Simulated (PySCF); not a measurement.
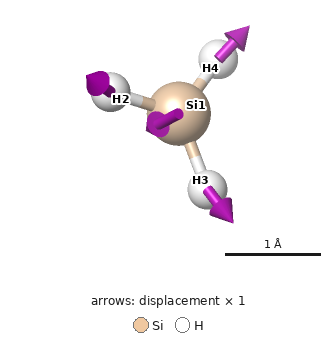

This is a relaxation of SiH3 (charge −1). The starting structure is drawn; purple arrows show the displacements, at their true length. The two geometries are superimposed by the best rigid fit.

The picture is a ball-and-stick view, seen at a tilt.

The start comes from GFN1-xTB.

The calculation used PySCF, PBE0-D3(BJ)/def2-SVP geometry optimisation, gas phase. 

### What happened in the run?

After 15 geometry steps the energy has fallen by 3245.3 kJ/mol. The largest force component goes from 56 to 0.014 eV/Å. The largest move after the best rigid fit is that of Si1, 0.64 Å. Largest moves by element: Si 0.64 Å, H 0.50 Å. Among the contacts that change: Si1–H2 0.858 → 1.560 Å. Among the angles between lasting bonds that change: H2–Si1–H3 120.0° → 92.9°.

Limits of the set-up: the basis has no diffuse functions, which an anion needs.

Run time: the PBE0-D3(BJ)/def2-SVP geometry optimisation behind this (4 atoms in its input) took 4.3 s of wall time on one thread (processor not recorded).
